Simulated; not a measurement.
SiH$_{5}$F: several calculations on one system

## 1. Relaxation

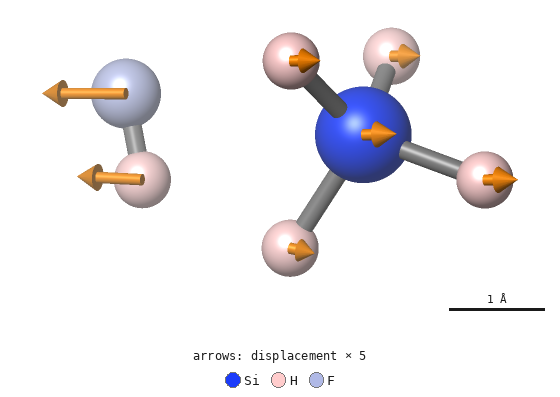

This is a relaxation of SiH₅F. The starting structure is drawn; orange arrows show the displacements, 5 times their true length. The two geometries are superimposed by the best rigid fit.

A ball-and-stick model, seen at a tilt.

The run was meant to prepare an end point of a later path (reaction) calculation, from a guessed geometry; whether the relaxed structure still is that end point isn't judged here.

Level of theory: RKS B3LYP-D4/def2-SVP. Settings: no spin polarisation; force threshold 0.03 eV/Å; at most 50 steps.

### Describe the change and its energy.

The atom that moves furthest after the best rigid fit is the F atom (0.20 Å). By element the largest moves are F 0.20 Å, H 0.15 Å, Si 0.08 Å. Some distances before and after: H–Si 1.474 → 1.497 Å. Over 4 accepted moves (5 points after the start) the energy falls by 0.038 eV. The largest force component goes from 0.54 to 0.019 eV/Å. The line search rejected the trial step at point 2 of the run, counted from 0.

## 2. Relaxation

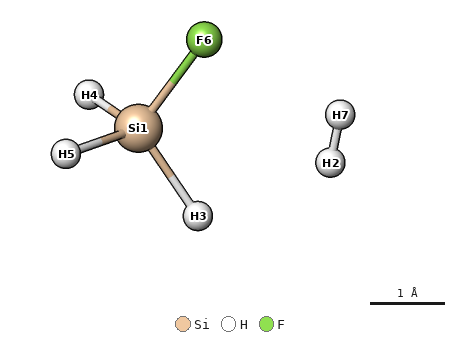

Starting structure of SiH₅F. The picture is a ball-and-stick view, seen from a free direction.

The run was meant to prepare an end point of a later path (reaction) calculation, from a guessed geometry; whether the relaxed structure still is that end point isn't judged here.

Method: RKS B3LYP-D4/def2-SVP.

Input file:
```yaml
crystal:
  periodic: [false, false, false]
  atoms:
    - { symbol: Si, position_ang: [-0.455164, 0.0, -0.403766] }
    - { symbol: H, position_ang: [0.16363, 0.0, 2.200788] }
    - { symbol: H, position_ang: [0.851157, 0.0, 0.300297] }
    - { symbol: H, position_ang: [-0.552603, 1.228208, -1.240161] }
    - { symbol: H, position_ang: [-0.552603, -1.228208, -1.240161] }
    - { symbol: F, position_ang: [-1.69633, 0.0, 0.623639] }
    - { symbol: H, position_ang: [-0.523788, 0.0, 2.399765] }
basis:
  gaussian: { orbitals: def2-SVP }
hamiltonian:
  xc: b3lyp
  dispersion: d4
relax:
  f_tol: 0.03
  max_steps: 50
output:
  orbitals: {}
```

Launched with:
```bash
dft run input.yaml --threads 1 --pin off --max-ram 2048MiB --backend cpu --events-out ev --progress --plain --runs-dir out
```

**Predict the outcome.**

H2 moves most after the best rigid fit: 1.25 Å. Largest moves by element: H 1.25 Å, Si 0.35 Å, F 0.31 Å. Near-neighbour distances that change, for instance: H2–H7 0.716 → 0.762 Å, Si1–F6 1.611 → 1.633 Å. Bond angles that change, for instance: H3–Si1–F6 112.1° → 108.3°. Over 12 geometry steps the energy falls by 27.1 kJ/mol. Largest force component: 1.8 eV/Å at the start, 0.024 eV/Å at the end. The forces were under the threshold at step 7 (counted from 0), but the run went on from there. Cost: 16 s on 1 thread of Arm Neoverse V1, with other jobs on the host, peak memory 0.11 GiB.

The structure at the end:

```xyz
7

Si   -0.4124    0.0000   -0.7480
H    -0.0886    0.0000    3.4256
H     0.9977    0.0000   -0.2753
H    -0.6954    1.2221   -1.5463
H    -0.6954   -1.2221   -1.5463
F    -1.3912    0.0000    0.5586
H    -0.4803    0.0000    2.7720
```

After the run, drawn alike:

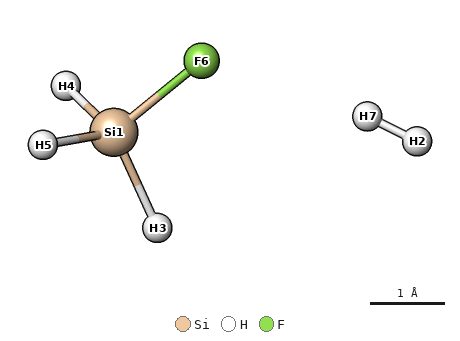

## 3. Path

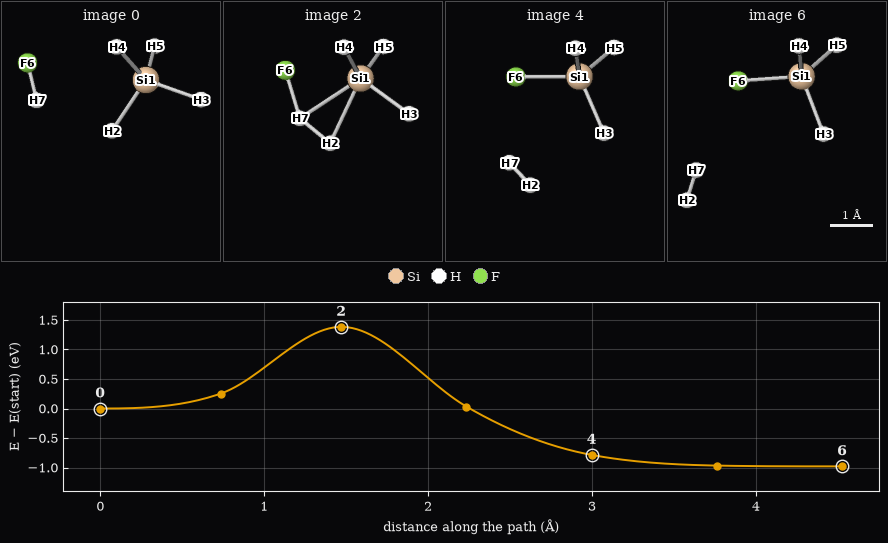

NEB run on SiH₅F. Images are numbered from 0 (start) to 6 (end). Style: ball-and-stick. Shown at a tilt.

These are results of an electronic-structure code, RKS B3LYP-D4/def2-SVP, not measurements.

Input file:
```yaml
crystal:
  periodic: [false, false, false]
  atoms:
    - { symbol: Si, position_ang: [0.277578, 0.0, -0.117099] }
    - { symbol: H, position_ang: [0.248618, -1.0e-06, 1.379746] }
    - { symbol: H, position_ang: [1.706743, 1.0e-06, -0.541678] }
    - { symbol: H, position_ang: [-0.395485, 1.224475, -0.623144] }
    - { symbol: H, position_ang: [-0.395485, -1.224475, -0.623145] }
    - { symbol: F, position_ang: [-2.455237, 0.0, 1.280051] }
    - { symbol: H, position_ang: [-1.752431, 1.0e-06, 1.88567] }
basis:
  gaussian: { orbitals: def2-SVP }
hamiltonian:
  xc: b3lyp
  dispersion: d4
neb:
  order_check: false
  images: 5
  f_tol: 0.05
  max_iterations: 60
  final_atoms:
    - { symbol: Si, position_ang: [-0.25614971, 3.2e-07, -0.7394984] }
    - { symbol: H, position_ang: [-0.51451024, -3.1e-07, 3.4386204] }
    - { symbol: H, position_ang: [1.07473045, 3.3e-07, -0.07579666] }
    - { symbol: H, position_ang: [-0.42565727, 1.22205343, -1.56932266] }
    - { symbol: H, position_ang: [-0.42565706, -1.22205257, -1.56932301] }
    - { symbol: F, position_ang: [-1.40675291, 5.0e-08, 0.41868603] }
    - { symbol: H, position_ang: [-0.81170226, -2.4e-07, 2.73703531] }
  initial_path:
    images:
      - { positions_ang: [[0.277578, 0.0, -0.117099], [0.248618, -1.0e-06, 1.379746], [1.706743, 1.0e-06, -0.541678], [-0.395485, 1.224475, -0.623144], [-0.395485, -1.224475, -0.623145], [-2.455237, 0.0, 1.280051], [-1.752431, 1.0e-06, 1.88567]] }
      - { positions_ang: [[0.18857524, 8.0e-08, -0.07426887], [0.15210678, -7.3e-07, 1.52671699], [1.60470951, 7.8e-07, -0.50626829], [-0.48466403, 1.21345011, -0.58015374], [-0.48466402, -1.21344989, -0.58015459], [-2.23657724, 3.0e-08, 1.03874444], [-1.50518523, 6.1e-07, 1.81578505]] }
      - { positions_ang: [[0.09957247, 1.5e-07, -0.03143875], [0.05559556, -4.6e-07, 1.67368799], [1.50267603, 5.6e-07, -0.47085858], [-0.57384306, 1.20242523, -0.53716347], [-0.57384305, -1.20242477, -0.53716417], [-2.01791748, 6.0e-08, 0.79743789], [-1.25793946, 2.2e-07, 1.7459001]] }
      - { positions_ang: [[0.01056971, 2.3e-07, 0.01139138], [-0.04091567, -1.9e-07, 1.82065898], [1.40064254, 3.5e-07, -0.43544887], [-0.66302209, 1.19140034, -0.49417321], [-0.66302207, -1.19139966, -0.49417376], [-1.79925773, 9.0e-08, 0.55613133], [-1.01069369, -1.6e-07, 1.67601515]] }
      - { positions_ang: [[-0.07833677, 2.6e-07, -0.23890522], [-0.19878052, -2.3e-07, 2.35997945], [1.29200518, 3.4e-07, -0.3155648], [-0.58390048, 1.20161804, -0.85255636], [-0.5839004, -1.2016173, -0.85255685], [-1.66842279, 8.0e-08, 0.51031623], [-0.94436321, -1.9e-07, 2.02968854]] }
      - { positions_ang: [[-0.16724324, 2.9e-07, -0.48920181], [-0.35664538, -2.7e-07, 2.89929993], [1.18336781, 3.4e-07, -0.19568073], [-0.50477888, 1.21183573, -1.21093951], [-0.50477873, -1.21183494, -1.21093993], [-1.53758785, 6.0e-08, 0.46450113], [-0.87803274, -2.1e-07, 2.38336192]] }
      - { positions_ang: [[-0.25614971, 3.2e-07, -0.7394984], [-0.51451024, -3.1e-07, 3.4386204], [1.07473045, 3.3e-07, -0.07579666], [-0.42565727, 1.22205343, -1.56932266], [-0.42565706, -1.22205257, -1.56932301], [-1.40675291, 5.0e-08, 0.41868603], [-0.81170226, -2.4e-07, 2.73703531]] }
```

Run as
```bash
dft run input.yaml --threads 1 --pin off --max-ram 2048MiB --backend cpu --events-out ev --progress --plain --runs-dir out
```

Read off the barrier and say what moves.

The energy climbs by 1.38 eV to image 2 and then falls by 2.36 eV, so the end point sits at −0.98 eV. Breaking: F6–H7 (0.93 → 1.21 at the top → 2.39 Å), Si1–H2 (1.50 → 1.74 at the top → 4.19 Å). Forming: H2–H7 (2.06 → 0.98 at the top → 0.76 Å), Si1–F6 (3.07 → 1.94 at the top → 1.63 Å). The band converged in 10 iterations. The largest component of the band force went from 5.8 to 0.028 eV/Å. The climbing image converged on the top of the path. Its vibrational analysis gives 2 imaginary modes over 30i cm⁻¹, so it isn't confirmed as a transition state.

The run took 64 s on 1 thread of Arm Neoverse V1 (shared host), peak memory 0.1 GiB.
